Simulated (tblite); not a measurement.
Relaxed scan of B₆H₉Br

- system: B₆H₉Br (nido-B6H10 (Br for H, site c on B))
- method: GFN2-xTB relaxed scan under a harmonic restraint, gas phase (tblite 0.8.0)

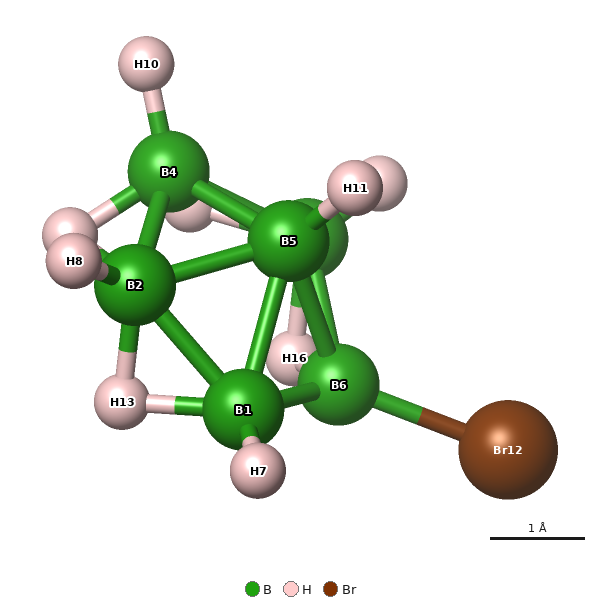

Fig. 1: The structure (ball-and-stick view, seen at a tilt; atoms are numbered from 1 in the order of the input).

**Results in brief**

```csv
quantity,value
outcome,converged
hardware,"1 CPU thread, shared host"
wall time,0.8 s
peak memory,0.18 GiB
```

**The input**
```
{"job": {"xc": "GFN2-xTB", "basis": "xTB", "coordinate": [["d", [15, 2], 1], ["d", [15, 0], -1]], "kind": "drive"}, "charge": 0, "multiplicity": 1}
B     -0.901367    -1.302148     0.017895
B     -1.063049     0.135695     1.034352
B      1.010425     0.532749    -0.873591
B      0.129724     1.404430     0.469426
B      0.575413    -0.292430     0.608354
B      0.248745    -1.064927    -1.069398
H     -1.302634    -2.316174     0.458798
H     -1.576178     0.169983     2.087999
H      2.070464     0.822587    -1.283682
H      0.602312     2.245328     1.138359
H      1.361980    -0.726188     1.363506
Br     1.321492    -2.412236    -1.995662
H     -1.845040    -0.370244     0.106999
H     -1.139891     1.455059     0.526111
H      0.288841     1.703186    -0.774239
H      0.211154     0.024284    -1.826638
```

The first line tells a small driver script what to run in tblite; the rest is the geometry in Å.

Command:
```bash
OMP_NUM_THREADS=1 python <driver script> task.json out
```

**The program's output**
```
point  coordinate     E/eV
  0     -1.024     -436.18004
  1     -0.853     -436.15543
  2     -0.680     -436.14053
  3     -0.507     -436.14156
  4     -0.337     -436.14798
  5     -0.169     -436.15263
  6      0.000     -436.15402
```

Hardware: one thread of Arm Neoverse V1. The machine was shared with other jobs.
